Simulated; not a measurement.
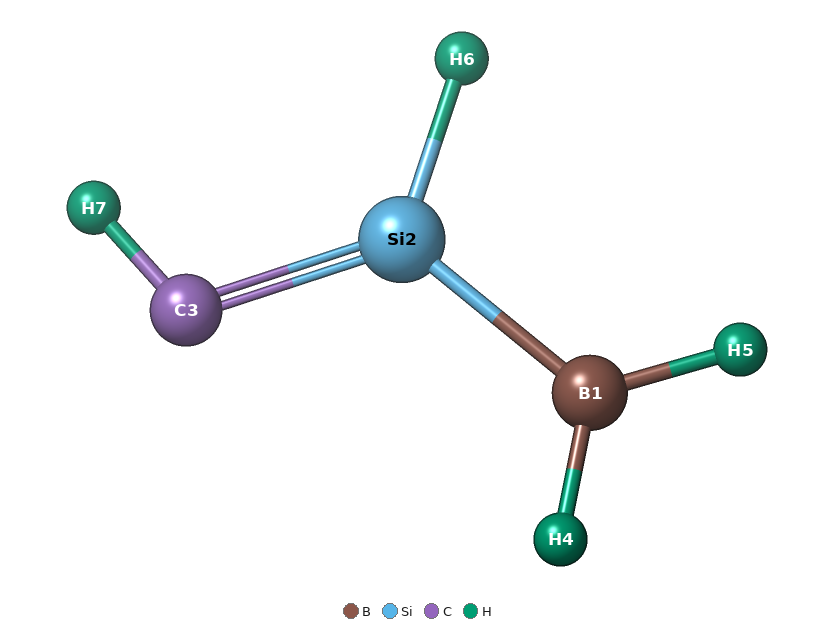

The atoms are numbered. The species has charge −1 and is a spin singlet. The geometry was computed by an optimisation with PBE0-D4/def2-TZVPD. No frequency run is at hand to confirm it as a minimum.

Which atoms are bonded, and how long are the bonds?

```tsv
bond	length (Å)	order
B1–Si2	1.935	single
B1–H4	1.204	single
B1–H5	1.210	single
Si2–C3	1.755	double
Si2–H6	1.528	single
C3–H7	1.107	single
```

Run time: the PBE0-D4/def2-TZVPD relaxation behind this (7 atoms in its input) took 22 s of wall time on 2 threads of Arm Neoverse V2. The host was shared, so the time is rough. The program was a development build.
